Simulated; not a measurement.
# Simulated STM of Fe monolayer on Ni(111), started ferromagnetic, part 2 of 4

Aim: Tersoff-Hamann images and vacuum spectra of Fe monolayer on Ni(111), started ferromagnetic.

Plane-wave DFT, PBE, built-in PAW (the session's first sound run).

So far, work function, upper face (eV): step 2 (relaxing the slab) 5.02.

## (3) Band densities for the images

This step: plane-wave DFT, PBE, built-in PAW; Tersoff-Hamann images.

In the Tersoff-Hamann model the current follows the density of the states between the Fermi level and the bias, at the tip's place. That density is a faint tail, so the mesh is dense, empty bands are added and converged tightly, and narrow windows give the spectrum.

Input file input.yaml:

```yaml
crystal:
  lattice:
    - [4.9780317395, 0.0, 0.0]
    - [1.2445079349, 2.1555509736, 0.0]
    - [0.0, 0.0, 25.1290917902]
  atoms:
    - { symbol: Ni, position: [0.33333333, 0.66666667, 0.3382533707], spin: 0.7 }
    - { symbol: Ni, position: [0.83333333, 0.66666667, 0.3382533707], spin: 0.7 }
    - { symbol: Ni, position: [0.0, 0.0, 0.4191266853], spin: 0.7 }
    - { symbol: Ni, position: [0.5, 0.0, 0.4191266853], spin: 0.7 }
    - { symbol: Ni, position: [0.1662690773, 0.3341450094, 0.4998622336], spin: 0.7 }
    - { symbol: Ni, position: [0.6662690773, 0.3341450094, 0.4998622336], spin: 0.7 }
    - { symbol: Ni, position: [0.3327126232, 0.6679648373, 0.5818147401], spin: 0.7 }
    - { symbol: Ni, position: [0.8327126232, 0.6679648373, 0.5818147401], spin: 0.7 }
    - { symbol: Fe, position: [-0.0005268959, 0.0011491111, 0.6629431216], spin: 3.0 }
    - { symbol: Fe, position: [0.4994731041, 0.0011491111, 0.6629431216], spin: 3.0 }
magnetization:
  spin_polarized: true
kpoints:
  mp_grid: { grid: [18, 30, 1] }
hamiltonian:
  xc: pbe
scf:
  occupations: { method: fermi_dirac, width: 0.05 }
  convergence: { dr2_threshold: 1.0e-09 }
  n_extra_bands: 22
efield:
  axis: 3
  dipole_correction: true
  ramp_position: 0.97
  ramp_width: 0.06
output:
  band_densities:
    - { e_range: [-0.3, 0] }
    - { e_range: [-1.0, 0] }
    - { e_range: [-2.0, 0] }
    - { e_range: [0, 0.3] }
    - { e_range: [0, 1.0] }
    - { e_range: [0, 2.0] }
    - { e_range: [-2.0, -1.8] }
    - { e_range: [-1.8, -1.6] }
    - { e_range: [-1.6, -1.4] }
    - { e_range: [-1.4, -1.2] }
    - { e_range: [-1.2, -1.0] }
    - { e_range: [-1.0, -0.8] }
    - { e_range: [-0.8, -0.6] }
    - { e_range: [-0.6, -0.4] }
    - { e_range: [-0.4, -0.2] }
    - { e_range: [-0.2, 0.0] }
    - { e_range: [0.0, 0.2] }
    - { e_range: [0.2, 0.4] }
    - { e_range: [0.4, 0.6] }
    - { e_range: [0.6, 0.8] }
    - { e_range: [0.8, 1.0] }
    - { e_range: [1.0, 1.2] }
    - { e_range: [1.2, 1.4] }
    - { e_range: [1.4, 1.6] }
    - { e_range: [1.6, 1.8] }
    - { e_range: [1.8, 2.0] }
  band_residual_tolerance: 0.0001
  dos: { projected: true, e_range: [-5, 4] }
  write_potential: true
  write_density: true
  volumetric_format: npy
```

Launch:

```console
dft run input.yaml --threads 4 --pin off --max-ram 12288MiB --backend cpu --events-out ev --progress --plain --runs-dir out
```

Numbers of over 12 decimals in the logs are rounded to 6 here.

The log of the run:

```text
Warning: the band count 110 (scf.n_extra_bands) hosts the net moment |M| = 11.6000 μB (N_el = 176) but caps the reachable moment at 2·n_bands − N_el = 44.0000 μB, below the 113 bands that the automatic rule leaves for it — a moment growing past the seed, or the majority channel's smearing tail, pins there with fewer empty majority states than that count leaves; raise or omit scf.n_extra_bands unless the cap is intended
[...]
Crystal: 10 atoms, lattice volume = 269.645 Å³
Basis set: ecut = 420 eV, 5193 PW (Γ)
Bands: 110, of which v1, the nominal top of the filled ones, is band 88 counted from 1 (87 counted from 0)
Symmetry: 2 space group operations
k-points: 272 of 540 (time reversal used)
[...]
Starting moments: Σ|m| = 11.6 μB on 10 of 10 sites
[...]
SCF iter   1: F=—  HF=-55668.395965 eV  |F-HF|=—  |Δ(HF+E_count)|=         —  Δρ=4.62e-2 (↑2.40e-2 ↓4.62e-2)  dr2=8.92e0  dr2_m=2.18e0  M=11.836 μB ∫|m|=12.303 μB  β_m=1.00  ethr=3.10e-3  p=0.000 e·Å  D=1.55e-6 V/Å  ΔV_dip=-0.00 eV  dr2_dipole=5.89e-1  V_vac-E_F(+/−)=7.30/7.30 eV  ⟨swp⟩=9.0  Hψ=281937  notcnv=0  defer=1541
[...]
SCF iter  29: F=-55675.843962 eV  HF=-55675.843962 eV  |F-HF|=6.55e-10  |Δ(HF+E_count)|=  2.26e-10  Δρ=2.02e-7 (↑4.79e-8 ↓2.02e-7)  dr2=4.96e-10  dr2_m=2.18e-11  M=10.514 μB ∫|m|=11.588 μB  ethr=1.00e-12  p=0.001 e·Å  D=4.33e-4 V/Å  ΔV_dip=-0.01 eV  dr2_dipole=1.76e-10  V_vac-E_F(+/−)=5.05/5.06 eV  ⟨swp⟩=16.5  Hψ=337483  notcnv=0
SCF 1 converged in 29 iterations: F = -55675.843962 eV  dr2 = 4.96e-10
[...]
solved again in the potential of the output density, not every published eigenvalue holds within its bar: in spin ↑, 6172 eigenvalues moved, the lowest at band 0; the one that moved furthest (k=176, band 7), published at -98.900 eV, moved by 0.00019 eV, against a bar of 0.00012 eV; in spin ↓, 6159 eigenvalues moved, the lowest at band 5; the one that moved furthest (k=176, band 7), published at -97.999 eV, moved by 0 [...]
WARN: The input density's exchange-correlation potential varies sharply where the density is thin. Do not read a vacuum level from v_tot or v_xc, or from such a field of the output density. On a cell that repeats whose density bears no net charge and no dipole along the vacuum's axis use v_es (v_loc + v_h of the components); under efield.dipole_correction with no amplitude use v_es + v_field, which holds any external [...]
NSCF: frozen V_eff on 6 k-points
efield: sawtooth ramp at fractional position 0.9700 (kept from the solve that this one continues, or follows in the run), width 0.0600; the density the first Hamiltonian is built on has a dipole p = 0.001 e·Å; the dipole correction subtracts the counter field D = 4.33e-4 V/Å, which shifts the + side's vacuum level by -0.01 eV against the − side's; the planar-averaged density in the ramp window peaks in size at 1.2e-5 e/Å³
SCF converged after 29 iterations
Magnetization: 10.5144 μB (93.2572 up, 82.7428 down)
Absolute magnetization: 11.5946 μB (∫|ρ↑−ρ↓|, with the PAW one-centre terms)
[...]
Per-site moments (μB) at R_I (Å): [(0.726201, 1.026719), (0.726201, 1.026719), (0.725703, 1.025136), (0.725703, 1.025136), (0.653822, 1.025136), (0.653822, 1.025136), (0.730250, 1.026719), (0.730250, 1.026719), (2.597026, 1.026719), (2.597026, 1.026719)]
Free energy (F): -55675.843962 eV
[...]
Internal energy: -55675.708338 eV  (E = F + TS)
E sigma→0 (E₀):  -55675.776150 eV
Entropy (-TS):   -0.135624 eV (-13.562 meV/atom)
Fermi energy:    4.521552 eV
Dipole field:    D = 0.000448 V/Å  (p = 0.000668 e·Å, saw-weighted, corrected)
Work function:   Φ+ = 5.0495 eV   Φ− = 5.0608 eV
[...]
--- Band table (eV; the first three rows and the last of 544) ---
  k-point 0 ↑: bands = [... 84 lower, 3.7235, 3.8417, 3.8515, 3.8708, 3.8717, 3.8863, 3.8925, 3.9010, ... 18 higher]
  k-point 1 ↑: bands = [... 84 lower, 3.7239, 3.7392, 3.7978, 3.8387, 3.8617, 3.8718, 3.8844, 3.9719, ... 18 higher]
  k-point 2 ↑: bands = [... 84 lower, 3.6306, 3.7107, 3.7248, 3.7669, 3.8185, 3.8337, 3.8746, 3.9101, ... 18 higher]
  k-point 271 ↓: bands = [... 84 lower, 4.9878, 4.9878, 5.3949, 5.3949, 5.6843, 5.6843, 6.2087, 6.2087, ... 18 higher]
--- Band densities, each state counted as filled ---
  window                                       electrons  max residual (eV)  cut levels
  e_range: [-0.3, 0]                 0.672222 + 3.694444             5.4e-6           0
  e_range: [-1, 0]                 10.027778 + 12.285185             5.4e-6           0
  e_range: [-2, 0]                 23.274074 + 24.598148             5.4e-6           0
  e_range: [0, 0.3]                  0.509259 + 4.398148             1.2e-5           0
  e_range: [0, 1]                    1.681481 + 7.796296             5.0e-5           0
  e_range: [0, 2]                   3.161111 + 12.168519             5.0e-5           0
  e_range: [-2, -1.8]                2.544444 + 2.024074             2.8e-6           0
  e_range: [-1.8, -1.6]              1.974074 + 2.872222             2.8e-6           1
  e_range: [-1.6, -1.4]              2.907407 + 2.725926             2.8e-6           1
  e_range: [-1.4, -1.2]              2.770370 + 2.300000             2.8e-6           0
  e_range: [-1.2, -1]                3.050000 + 2.390741             2.8e-6           0
  e_range: [-1, -0.8]                3.042593 + 1.968519             2.7e-6           0
  e_range: [-0.8, -0.6]              4.675926 + 2.529630             2.8e-6           0
  e_range: [-0.6, -0.4]              1.400000 + 2.735185             2.7e-6           0
  e_range: [-0.4, -0.2]              0.485185 + 2.642593             2.8e-6           0
  e_range: [-0.2, 0]                 0.424074 + 2.409259             5.4e-6           0
  e_range: [0, 0.2]                  0.335185 + 3.188889             8.8e-6           0
  e_range: [0.2, 0.4]                0.351852 + 1.733333             1.2e-5           0
  e_range: [0.4, 0.6]                0.350000 + 0.959259             5.0e-5           0
  e_range: [0.6, 0.8]                0.292593 + 0.959259             4.9e-5           0
  e_range: [0.8, 1]                  0.351852 + 0.955556             5.0e-5           0
  e_range: [1, 1.2]                  0.296296 + 0.831481             4.9e-5           0
  e_range: [1.2, 1.4]                0.251852 + 1.140741             3.9e-5           0
  e_range: [1.4, 1.6]                0.398148 + 0.927778             3.5e-5           0
  e_range: [1.6, 1.8]                0.262963 + 0.937037             3.5e-5           0
  e_range: [1.8, 2]                  0.270370 + 0.535185             3.5e-5           0
```

Elapsed: 26 min, on 4 threads of Arm Neoverse V2, shared host; peak memory 9 GiB.

This step gave:

```
energy at zero smearing   : -55675.7761 eV
total moment              : 10.51 μB
work function, upper face : 5.049 eV
dipole along the normal   : 6.68e-4 e·Å
decay constant at -0.3 V  : 1.131 Å⁻¹
decay constant at -1 V    : 1.174 Å⁻¹
decay constant at -2 V    : 1.212 Å⁻¹
decay constant at +0.3 V  : 1.147 Å⁻¹
decay constant at +1 V    : 1.141 Å⁻¹
decay constant at +2 V    : 1.091 Å⁻¹
```

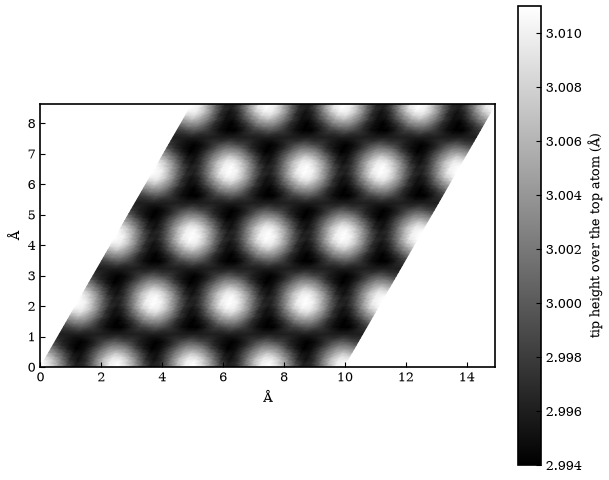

Tip height over the top atom over a1 and a2. Constant current at the density 5.373e-04 e/Å^3, sample bias +1 V, tip polarisation 0.4 along the up spin. The cell is repeated, with its origin at the lower left corner.

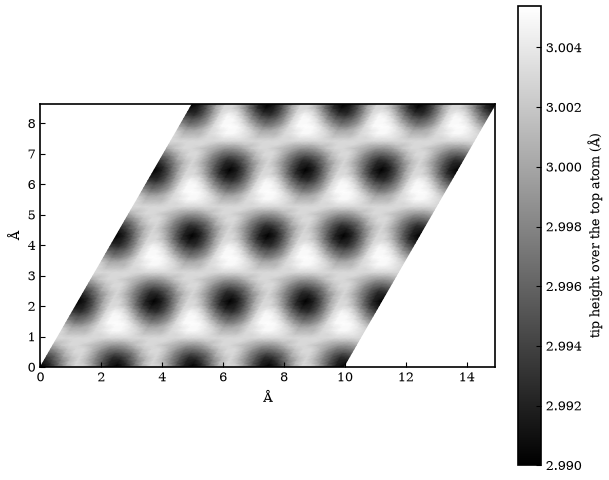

Tip height over the top atom over a1 and a2. Constant current at the density 4.542e-04 e/Å^3, sample bias -0.3 V. The cell is repeated, with its origin at the lower left corner.

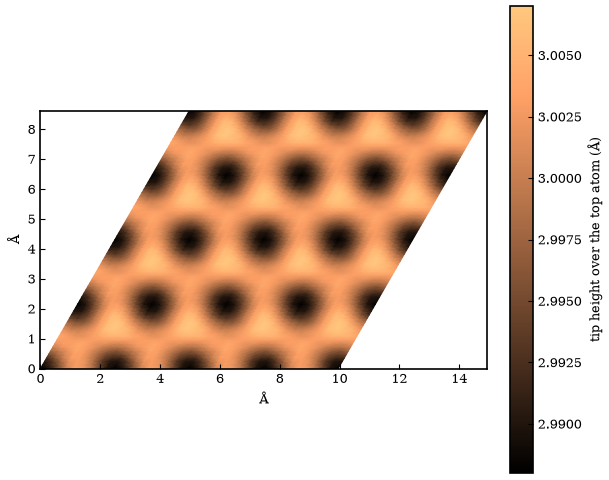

Tip height over the top atom over a1 and a2. Constant current at the density 6.569e-04 e/Å^3, sample bias -1 V. The cell is repeated, with its origin at the lower left corner.

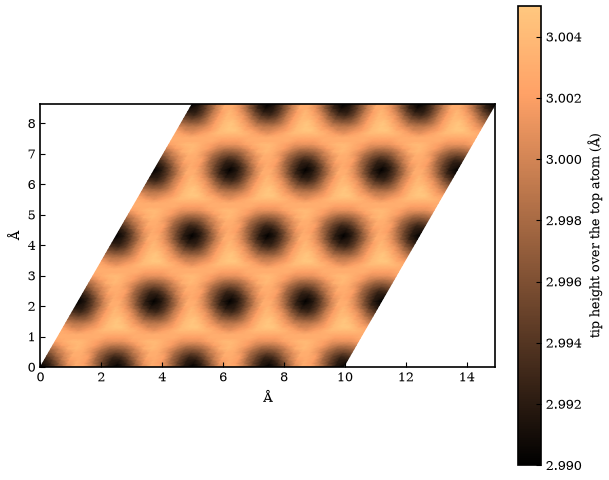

Tip height over the top atom over a1 and a2. Constant current at the density 9.057e-04 e/Å^3, sample bias -2 V. The cell is repeated, with its origin at the lower left corner.

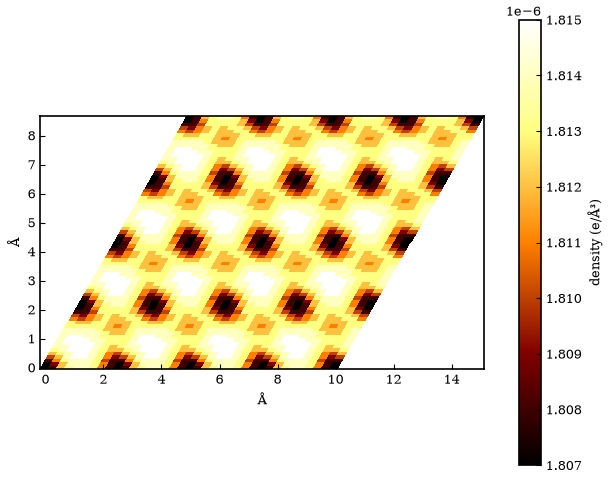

Density over a1 and a2. Constant height 5 Å over the top atom, sample bias +0.3 V, tip polarisation 0.4 along the up spin. The cell is repeated, with its origin at the lower left corner.

Table of local density of states 4 A over the top atom by energy, zero at the Fermi level; values in e/(Å³ eV):

```csv
energy (eV),mean over the cell,over the first top atom,over the second top atom,over Fe (atom 9),over Ni (atom 7)
-1.90,1.4e-5,1.4e-5,1.4e-5,1.4e-5,1.4e-5
-1.70,1.3e-5,1.3e-5,1.3e-5,1.3e-5,1.3e-5
-1.50,1.4e-5,1.4e-5,1.4e-5,1.4e-5,1.4e-5
-1.30,2.1e-5,2.1e-5,2.1e-5,2.1e-5,2.1e-5
-1.10,2.3e-5,2.3e-5,2.3e-5,2.3e-5,2.3e-5
-0.90,1.4e-5,1.4e-5,1.4e-5,1.4e-5,1.4e-5
-0.70,1.7e-5,1.7e-5,1.7e-5,1.7e-5,1.7e-5
-0.50,2.2e-5,2.1e-5,2.1e-5,2.1e-5,2.2e-5
-0.30,3.6e-5,3.5e-5,3.5e-5,3.5e-5,3.7e-5
-0.10,2.3e-4,2.3e-4,2.3e-4,2.3e-4,2.3e-4
0.10,7.7e-5,7.7e-5,7.7e-5,7.7e-5,7.7e-5
0.30,5.7e-5,5.7e-5,5.7e-5,5.7e-5,5.7e-5
0.50,5.0e-5,5.0e-5,5.0e-5,5.0e-5,4.9e-5
0.70,4.7e-5,4.8e-5,4.8e-5,4.8e-5,4.7e-5
0.90,5.4e-5,5.5e-5,5.5e-5,5.5e-5,5.4e-5
1.10,5.9e-5,6.0e-5,6.0e-5,6.0e-5,5.9e-5
1.30,5.4e-5,5.6e-5,5.6e-5,5.6e-5,5.4e-5
1.50,6.1e-5,6.2e-5,6.2e-5,6.2e-5,6.0e-5
1.70,6.5e-5,6.6e-5,6.6e-5,6.6e-5,6.5e-5
1.90,1.1e-4,1.1e-4,1.1e-4,1.1e-4,1.1e-4
```

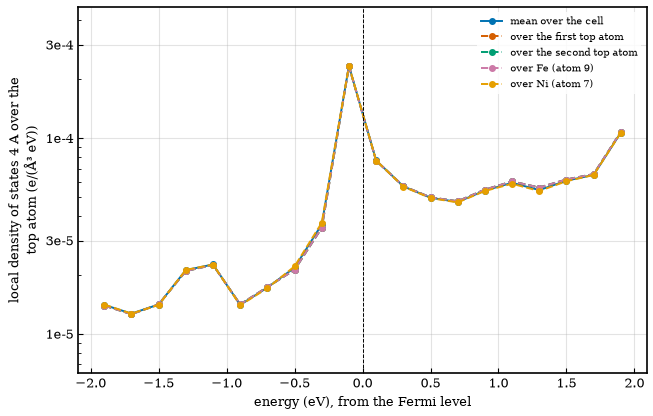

Local density of states 4 A over the top atom, plotted against energy.

The spin polarisation of the vacuum states at 4 A by energy, zero at the Fermi level:

```csv
energy (eV),mean over the cell,over the first top atom,over the second top atom,over Fe (atom 9),over Ni (atom 7)
-1.90,0.559,0.566,0.566,0.566,0.556
-1.70,0.536,0.544,0.544,0.544,0.532
-1.50,0.547,0.562,0.562,0.562,0.541
-1.30,-0.0584,-0.0454,-0.0454,-0.0454,-0.0620
-1.10,0.139,0.170,0.170,0.170,0.131
-0.90,0.550,0.592,0.592,0.592,0.530
-0.70,0.337,0.374,0.374,0.374,0.324
-0.50,0.0460,0.0871,0.0871,0.0871,0.0233
-0.30,-0.359,-0.329,-0.329,-0.329,-0.372
-0.10,-0.858,-0.857,-0.857,-0.857,-0.859
0.10,-0.379,-0.374,-0.374,-0.374,-0.379
0.30,-0.0793,-0.0781,-0.0781,-0.0781,-0.0775
0.50,0.275,0.274,0.274,0.274,0.280
0.70,0.376,0.371,0.371,0.371,0.381
0.90,0.541,0.531,0.531,0.531,0.547
1.10,0.539,0.520,0.520,0.520,0.554
1.30,0.534,0.496,0.496,0.496,0.547
1.50,0.727,0.707,0.707,0.707,0.737
1.70,0.463,0.456,0.456,0.456,0.462
1.90,0.389,0.387,0.387,0.387,0.389
```

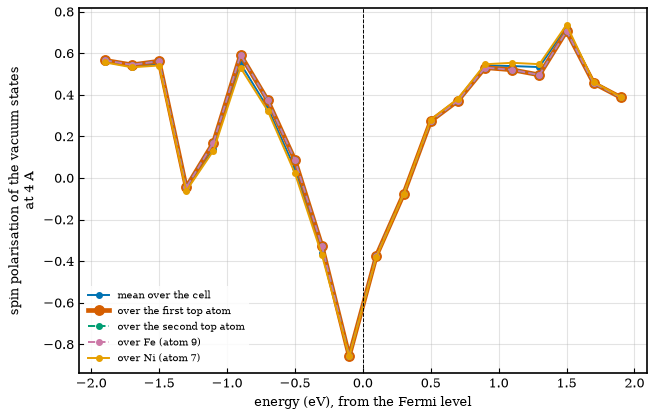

Spin polarisation of the vacuum states at 4 A, plotted against energy.

States from 0 to 2 eV. Planar mean of the window's density against height over the top atom:

```csv
height over the top atom (Å),planar mean of the window's density (e/Å³)
1.50,0.0223
1.75,0.0141
2.00,0.00859
2.25,0.00518
2.50,0.00310
2.75,0.00184
3.00,0.00109
3.25,6.4e-4
3.50,3.7e-4
3.75,2.2e-4
4.00,1.3e-4
4.25,7.3e-5
4.50,4.2e-5
4.75,2.4e-5
5.00,1.4e-5
5.25,8.0e-6
5.50,4.6e-6
5.75,2.6e-6
6.00,1.5e-6
6.25,8.8e-7
6.50,5.1e-7
6.75,2.9e-7
```

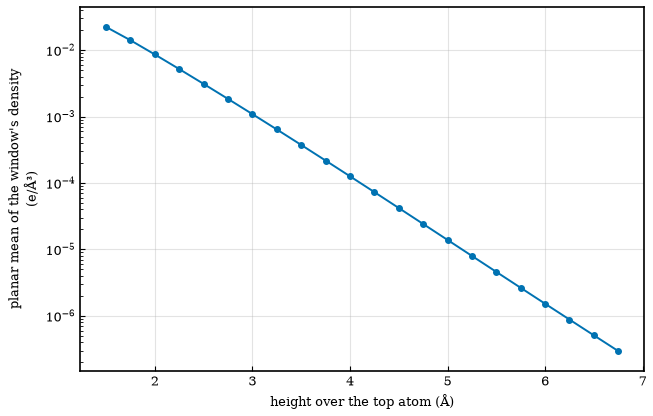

Planar mean of the window's density against height over the top atom.

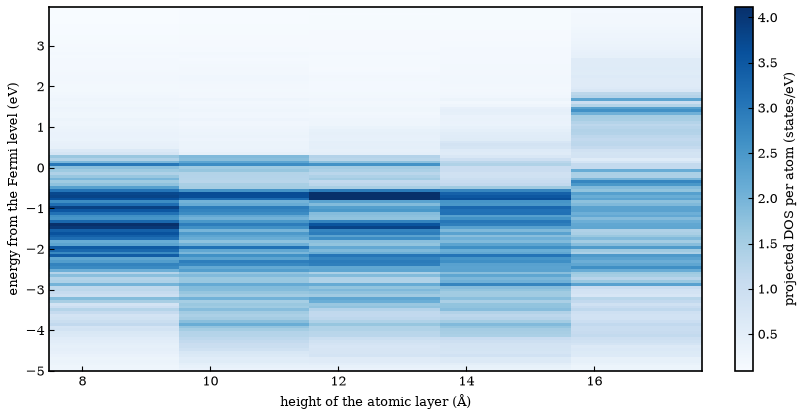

Projected DOS per atom over height of the atomic layer and energy from the Fermi level. Layers: Ni2 Ni2 Ni2 Ni2 Fe2 from below.

Site moment by atom:

```csv
atom,site moment (μB)
Ni1,0.73
Ni2,0.73
Ni3,0.73
Ni4,0.73
Ni5,0.65
Ni6,0.65
Ni7,0.73
Ni8,0.73
Fe9,2.60
Fe10,2.60
```

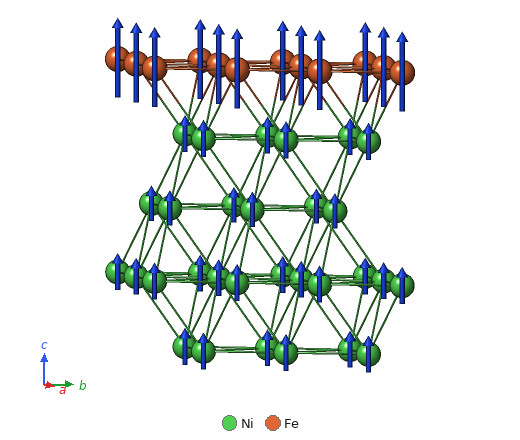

Site moment as arrows, the longest 2.60 μB. Up and down stand for the sign. Arrows give size and sign along the axis of quantisation, drawn up and down the page. Each arrow also spans its atom, so small moments look longer than they are. 1×3×1 cells are drawn. Some periodic images of atoms are drawn too.

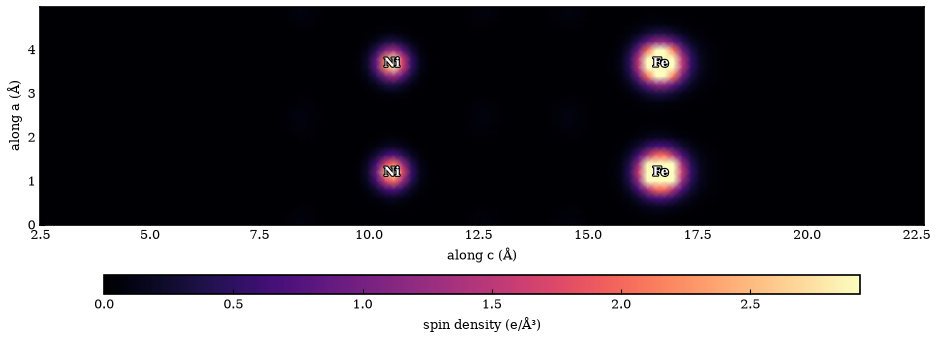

Spin density in the ca plane at fractional y = 0.000, with atoms of Ni and Fe within 0.2 Å of it. The map starts off the cell's origin, so that atoms lie inside it. The far vacuum is left out of the map.

[end of part 2 of 4]

[Logs are printed without paths, hosts, clocks, repeated set-up lines and the standing remarks that a program may print on its own settings, such as how far it seeks lower states.]

[Hosts, paths, dates, database ids (printed as entryN), source tags and the programs' standing remarks are cut or masked in the printed files.]
